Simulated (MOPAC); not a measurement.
**C9H10 (indan) at PM6**

Aim: the vertical ionisation energy of C9H10 (indan) at PM6, from 2 runs. 

Program for the calculation: MOPAC 23.2.5.

4 further runs of the same task are left out: 4 set aside as unsound or not needed.

### 1 Starting point

The species is C9H10 (19 atoms), meant as a singlet with charge 0. As SMILES, `c1ccc2c(c1)CCC2`. The shape was relaxed beforehand at PM6. This is one conformer, not always the lowest.

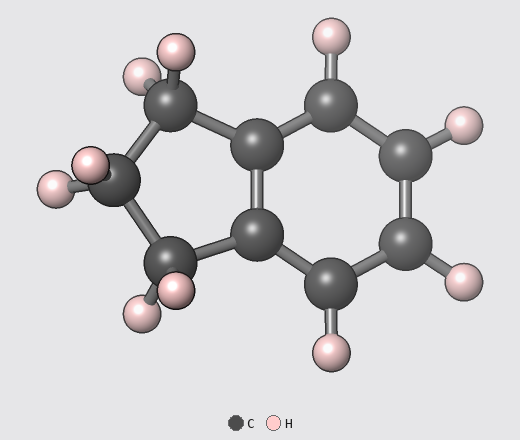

Viewed from a chosen angle; carbon dark grey, hydrogen pink.

### 2 Vibrational wavenumbers at PM6

Input file c9h10.mop:

```
PM6 CHARGE=0 THERMO FORCE AUX(PRECISION=6) T=10M THREADS=1
indan, PM6

C 1.991081 1 0.792452 1 -1.396843 1
C 2.529568 1 0.332158 1 -0.196162 1
C 1.697614 1 -0.182119 1 0.815032 1
C 0.329269 1 -0.221404 1 0.592479 1
C -0.218546 1 0.246767 1 -0.628894 1
C 0.603372 1 0.753160 1 -1.624629 1
C -1.714328 1 0.104530 1 -0.639846 1
C -2.074895 1 -0.511385 1 0.736469 1
C -0.749029 1 -0.720175 1 1.512373 1
H 2.646916 1 1.187688 1 -2.169918 1
H 3.604834 1 0.368810 1 -0.033842 1
H 2.125519 1 -0.538835 1 1.747507 1
H 0.192011 1 1.113743 1 -2.563014 1
H -2.048415 1 -0.542693 1 -1.470197 1
H -2.208651 1 1.081366 1 -0.785564 1
H -2.752119 1 0.154279 1 1.295273 1
H -2.606414 1 -1.467875 1 0.608379 1
H -0.749497 1 -0.164888 1 2.467103 1
H -0.595943 1 -1.783642 1 1.768487 1
```

Launch:

```sh
$ mopac c9h10.mop
```

c9h10.out:

```text
MOPAC v23.2.5
PM6 CALCULATION RESULTS
[...]
           Empirical Formula: C9 H10  =    19 atoms
      MOLECULAR POINT GROUP   :   C2v
[...]
 DIPOLE           X         Y         Z       TOTAL
 POINT-CHG.     0.000     0.906    -0.000     0.906
 HYBRID         0.000     0.053     0.000     0.053
 SUM            0.000     0.959     0.000     0.959
          GRADIENT NORM =   0.06002
[...]
          ZERO POINT ENERGY      96.209 KCAL/MOL
[...]
 FREQUENCY           106.65         C  8 -- C  9         +20.8% (540.3%)      0.0%
[...]
 FREQUENCY           158.33         C  4 -- C  9         +11.0% (236.3%)      0.0%
[...]
 FREQUENCY          2751.52         C  2 -- H 11         +43.1% ( 66.4%)    100.0%
[...]
 FREQUENCY          2758.76         C  1 -- H 10         +30.4% ( 55.7%)     99.9%
[...]
 FREQUENCY          2763.95         C  6 -- H 13         +43.0% ( 66.2%)    100.0%
[...]
 FREQUENCY          2771.40         C  6 -- H 13         +29.8% ( 55.0%)    100.0%
[...]
   TEMP. (K)   PARTITION FUNCTION   H.O.F.    ENTHALPY  HEAT CAPACITY ENTROPY
                                   KCAL/MOL   CAL/MOLE    CAL/K/MOL  CAL/K/MOL
 298.00  VIB.     0.1734D+02                  2714.4596    23.0350    14.7787
         ROT.     0.1836D+06                   888.2803     2.9808    27.0672
         INT.     0.3185D+07                  3602.7399    26.0158    41.8459
         TRA.     0.1242D+28                  1480.4672     4.9680    40.2136
         TOT.                       12.181    5083.2071    30.9838    82.0595
 200.00  VIB.     0.4406D+01                   995.8517    12.3934     7.9264
         ROT.     0.1010D+06                   596.1613     2.9808    25.8785
[...]
           FORCE CONSTANT IN CARTESIAN COORDINATES (Millidynes/A)
    ATOM   CHEMICAL       X               Y               Z
   NUMBER   SYMBOL  FORCE CONSTANT  FORCE CONSTANT  FORCE CONSTANT
      1       C       10.176351        9.468055        2.210907
      2       C       10.176397        9.468009        2.210907
      3       C        9.710472       10.211262        2.180302
      4       C        9.712491       11.647823        2.426039
      5       C        9.712696       11.647618        2.426039
      6       C        9.710562       10.211172        2.180302
      7       C        7.450757        7.199626        6.255163
      8       C        6.529342        7.428982        6.557122
      9       C        7.450877        7.199506        6.255163
     10       H        1.696177        3.401009        0.363332
[...]
 * JOB ENDED NORMALLY *
[...]
```

It took 0.4 s on 1 thread of Arm Neoverse N1, shared host.

### 3 The doublet cation: the energy at PM6

Input file run.mop:

```
DISP UHF DOUBLET CHARGE=1 1SCF PM6 AUX(PRECISION=9) THREADS=1
job C9H10

C      1.991081 1     0.792452 1    -1.396843 1
C      2.529568 1     0.332158 1    -0.196162 1
C      1.697614 1    -0.182119 1     0.815032 1
C      0.329269 1    -0.221404 1     0.592479 1
C     -0.218546 1     0.246767 1    -0.628894 1
C      0.603372 1     0.753160 1    -1.624629 1
C     -1.714328 1     0.104530 1    -0.639846 1
C     -2.074895 1    -0.511385 1     0.736469 1
C     -0.749029 1    -0.720175 1     1.512373 1
H      2.646916 1     1.187688 1    -2.169918 1
H      3.604834 1     0.368810 1    -0.033842 1
H      2.125519 1    -0.538835 1     1.747507 1
H      0.192011 1     1.113743 1    -2.563014 1
H     -2.048415 1    -0.542693 1    -1.470197 1
H     -2.208651 1     1.081366 1    -0.785564 1
H     -2.752119 1     0.154279 1     1.295273 1
H     -2.606414 1    -1.467875 1     0.608379 1
H     -0.749497 1    -0.164888 1     2.467103 1
H     -0.595943 1    -1.783642 1     1.768487 1
```

Launch:

```sh
$ mopac run.mop
```

run.out, shortened:

```text
MOPAC v23.2.5
PM6 CALCULATION RESULTS
[...]
           Empirical Formula: C9 H10  =    19 atoms
      MOLECULAR POINT GROUP   :   C2v
[...]
     SCF FIELD WAS ACHIEVED
[...]
                              SUM =        208.65730 KCAL/MOL = FINAL HEAT OF FORMATION
          TOTAL ENERGY            =      -1229.52355 EV
          ELECTRONIC ENERGY       =      -6406.99223 EV
          CORE-CORE REPULSION     =       5177.46868 EV
          COSMO AREA              =        161.39 SQUARE ANGSTROMS
          COSMO VOLUME            =        158.78 CUBIC ANGSTROMS
          IONIZATION POTENTIAL    =         14.907765 EV
          ALPHA SOMO LUMO (EV)    =        -14.908 -5.692
          BETA  SOMO LUMO (EV)    =        -15.164 -8.030
          NO. OF ALPHA ELECTRONS  =         23
          NO. OF BETA  ELECTRONS  =         22
          MOLECULAR WEIGHT        =        118.1780         POINT GROUP:  C2v
[...]
                             CARTESIAN COORDINATES
   1    C        1.991081000     0.792452000    -1.396843000
[...]
              NET ATOMIC CHARGES AND DIPOLE CONTRIBUTIONS
  ATOM NO.   TYPE          CHARGE      No. of ELECS.   s-Pop       p-Pop
    1          C           0.018969        3.9810     1.13180     2.84923
    2          C           0.018929        3.9811     1.13179     2.84928
    3          C          -0.252106        4.2521     1.11606     3.13604
    4          C           0.191173        3.8088     1.13054     2.67829
    5          C           0.191183        3.8088     1.13053     2.67828
    6          C          -0.252105        4.2521     1.11606     3.13605
    7          C          -0.326348        4.3263     1.09995     3.22640
    8          C          -0.228832        4.2288     1.09329     3.13555
    9          C          -0.326344        4.3263     1.09995     3.22639
   10          H           0.192572        0.8074     0.80743
   11          H           0.192557        0.8074     0.80744
   12          H           0.212276        0.7877     0.78772
[...]
 DIPOLE           X         Y         Z       TOTAL
 POINT-CHG.     1.103     0.272    -0.390     1.201
 HYBRID         0.224     0.055    -0.079     0.244
 SUM            1.326     0.326    -0.470     1.445
[...]
                    (S**2)  =    0.809085
[...]
 * JOB ENDED NORMALLY *
[...]
```

Wall time 0.06 s (1 thread of Arm Neoverse N1, shared host).

### 4 Outcome

At PM6:

```
                                          quantity           value
                     run 2, PM6: heat of formation   12.2 kcal/mol
            run 2, PM6: lowest harmonic wavenumber        107 cm⁻¹
           run 2, PM6: highest harmonic wavenumber       2771 cm⁻¹
                     run 2, PM6: zero-point energy    402.5 kJ/mol
                      doublet cation: total energy    -45.18416 Eh
        doublet cation: HOMO energy (over α and β)       -14.91 eV
        doublet cation: LUMO energy (over α and β)        -8.03 eV
                 doublet cation: heat of formation  208.7 kcal/mol
                              doublet cation: ⟨S²⟩           0.809
vertical ionisation energy (to the doublet cation)        8.520 eV
```

In words: Removing an electron at fixed nuclei costs 8.52 eV (822 kJ/mol). All 51 modes (run 2, PM6) are real, so the shape is a minimum at this level.
